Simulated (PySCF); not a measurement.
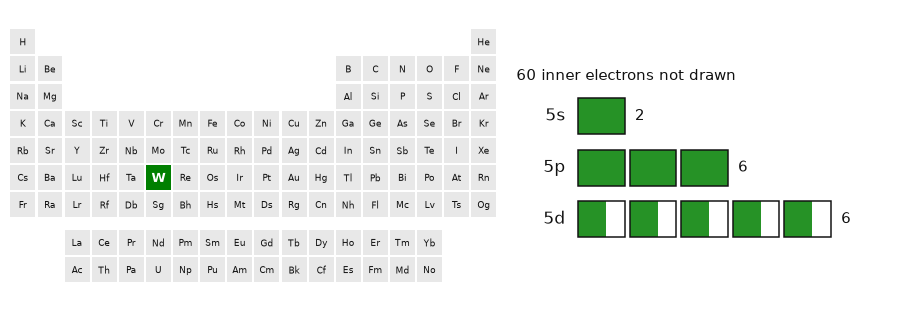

Left, the place of tungsten in the periodic table; right, the outer shells of the nominal configuration: a box for each of the 2l + 1 orbitals, shaded by the share of the shell that is filled, with the electron count at the right.

# Atomic calculation for W

System: W, configuration 1s2 2s2 2p6 3s2 3p6 3d10 4s2 4p6 4d10 4f14 5s2 5p6 5d6, multiplicity 5.
Method: unrestricted CCSD(T), def2-TZVPPD with ECP60, scalar-relativistic core potential (PySCF).

**Input**
```python
from pyscf import gto, scf, dft, mp, cc
mol = gto.M(atom="W 0 0 0", charge=0, spin=4, symmetry="D2h",
            basis="def2-TZVPPD",
            ecp="def2-TZVPPD")
mf = scf.UHF(mol)
mf.irrep_nelec = {'Ag': (3, 1), 'B1g': (1, 1), 'B2g': (1, 0), 'B3g': (1, 0), 'B1u': (1, 1), 'B2u': (1, 1), 'B3u': (1, 1)}
mf.kernel()
mycc = cc.CCSD(mf, frozen=4).run()
mycc.ccsd_t()
```

The script is an equivalent of what the driver set up; the driver started from orbitals of its own, so the log can be shorter than this script's would be, and it computed the properties (radii, ⟨L²⟩, response) afterwards. It held the occupations shell by shell, which the script's counts by irreducible representation don't always enforce.

Hardware: 1 CPU thread, shared host.

**Output (extracts)**
```
CC2 = 0
CCSD nocc = (np.int64(5), np.int64(1)), nmo = (55, 55)
frozen orbitals [[0, 1, 2, 3], [0, 1, 2, 3]]
max_cycle = 100
direct = 0
conv_tol = 1e-08
conv_tol_normt = 1e-06
diis_space = 8
diis_start_cycle = 0
Init t2, MP2 energy = -0.1076282054421
Init E_corr(UCCSD) = -0.107628205442675
cycle = 1  E_corr(UCCSD) = -0.113278109457799  dE = -0.00564990402  norm(t1,t2) = 0.053675
cycle = 2  E_corr(UCCSD) = -0.115002880090882  dE = -0.00172477063  norm(t1,t2) = 0.04755
cycle = 3  E_corr(UCCSD) = -0.113522708274211  dE = 0.00148017182  norm(t1,t2) = 0.0507038
cycle = 4  E_corr(UCCSD) = -0.111987456559506  dE = 0.00153525171  norm(t1,t2) = 0.044614
cycle = 5  E_corr(UCCSD) = -0.11217977981734  dE = -0.000192323258  norm(t1,t2) = 0.0303401
cycle = 6  E_corr(UCCSD) = -0.111525964133368  dE = 0.000653815684  norm(t1,t2) = 0.032538
cycle = 7  E_corr(UCCSD) = -0.110953834911301  dE = 0.000572129222  norm(t1,t2) = 0.0257473
cycle = 8  E_corr(UCCSD) = -0.111104401092487  dE = -0.000150566181  norm(t1,t2) = 0.0196522
cycle = 9  E_corr(UCCSD) = -0.111655405655564  dE = -0.000551004563  norm(t1,t2) = 0.0187149
cycle = 10  E_corr(UCCSD) = -0.112572057286055  dE = -0.00091665163  norm(t1,t2) = 0.0180429
cycle = 11  E_corr(UCCSD) = -0.114253790914894  dE = -0.00168173363  norm(t1,t2) = 0.0170845
cycle = 12  E_corr(UCCSD) = -0.114958120210054  dE = -0.000704329295  norm(t1,t2) = 0.0155849
cycle = 13  E_corr(UCCSD) = -0.114792185187598  dE = 0.000165935022  norm(t1,t2) = 0.0154399
cycle = 14  E_corr(UCCSD) = -0.114949231295872  dE = -0.000157046108  norm(t1,t2) = 0.0153061
cycle = 15  E_corr(UCCSD) = -0.114814502111428  dE = 0.000134729184  norm(t1,t2) = 0.0153229
cycle = 16  E_corr(UCCSD) = -0.114723820004081  dE = 9.06821073e-05  norm(t1,t2) = 0.0152479
cycle = 17  E_corr(UCCSD) = -0.112617844981435  dE = 0.00210597502  norm(t1,t2) = 0.0151068
cycle = 18  E_corr(UCCSD) = -0.111132213507978  dE = 0.00148563147  norm(t1,t2) = 0.0093079
cycle = 19  E_corr(UCCSD) = -0.111773607922695  dE = -0.000641394415  norm(t1,t2) = 0.00385829
cycle = 20  E_corr(UCCSD) = -0.111347830343724  dE = 0.000425777579  norm(t1,t2) = 0.00323151
cycle = 21  E_corr(UCCSD) = -0.111227348440592  dE = 0.000120481903  norm(t1,t2) = 0.00138597
cycle = 22  E_corr(UCCSD) = -0.111295824785426  dE = -6.84763448e-05  norm(t1,t2) = 0.00056095
cycle = 23  E_corr(UCCSD) = -0.111267430451614  dE = 2.83943338e-05  norm(t1,t2) = 0.000231412
cycle = 24  E_corr(UCCSD) = -0.111274202606369  dE = -6.77215476e-06  norm(t1,t2) = 8.33386e-05
cycle = 25  E_corr(UCCSD) = -0.111270110111168  dE = 4.0924952e-06  norm(t1,t2) = 8.3628e-05
cycle = 26  E_corr(UCCSD) = -0.111269126888721  dE = 9.83222447e-07  norm(t1,t2) = 7.66234e-05
cycle = 27  E_corr(UCCSD) = -0.111270392141041  dE = -1.26525232e-06  norm(t1,t2) = 6.79988e-05
cycle = 28  E_corr(UCCSD) = -0.111270177771515  dE = 2.14369526e-07  norm(t1,t2) = 3.24443e-05
cycle = 29  E_corr(UCCSD) = -0.111269513026932  dE = 6.64744584e-07  norm(t1,t2) = 1.07034e-05
cycle = 30  E_corr(UCCSD) = -0.111269088323807  dE = 4.24703125e-07  norm(t1,t2) = 8.19191e-06
cycle = 31  E_corr(UCCSD) = -0.111269185346747  dE = -9.70229403e-08  norm(t1,t2) = 8.32227e-06
cycle = 32  E_corr(UCCSD) = -0.111269413389127  dE = -2.2804238e-07  norm(t1,t2) = 8.0942e-06
cycle = 33  E_corr(UCCSD) = -0.111269736778272  dE = -3.23389145e-07  norm(t1,t2) = 7.53109e-06
cycle = 34  E_corr(UCCSD) = -0.111269967432147  dE = -2.30653876e-07  norm(t1,t2) = 5.87414e-06
cycle = 35  E_corr(UCCSD) = -0.11126991281182  dE = 5.46203274e-08  norm(t1,t2) = 3.1905e-06
cycle = 36  E_corr(UCCSD) = -0.11126977772707  dE = 1.3508475e-07  norm(t1,t2) = 1.37343e-06
cycle = 37  E_corr(UCCSD) = -0.111269764841806  dE = 1.28852637e-08  norm(t1,t2) = 7.7058e-07
cycle = 38  E_corr(UCCSD) = -0.111269769806364  dE = -4.96455838e-09  norm(t1,t2) = 6.29044e-07
UCCSD converged
E(UCCSD) = -66.27033447939479  E_corr = -0.1112697698063645
UCCSD(T) correction = -0.0428377802980093
```

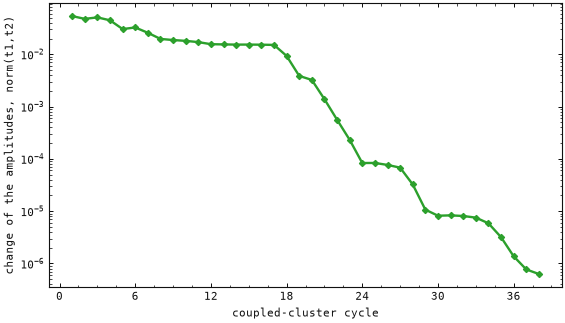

Convergence: change of the amplitudes, norm(t1,t2) against the coupled-cluster cycle. The residual lingers near 0.019 from about step 1 to 17 before it falls again. It goes from 0.054 to 6.3×10⁻⁷ in 38 steps.

**Results in brief**

- outcome: converged
- total energy (valence electrons, under a core potential): −66.313172 hartree
- CCSD correlation: −0.111270 hartree
- (T) correction: −0.042838 hartree
- CCSD energy: −66.270334 hartree
- T1 diagnostic: 0.057
- CPU time: 6.3 s (integrals apart)

**Remarks**

This is not the ground configuration of the species. Caveats: T1 above 0.03; largest double amplitude above 0.15.
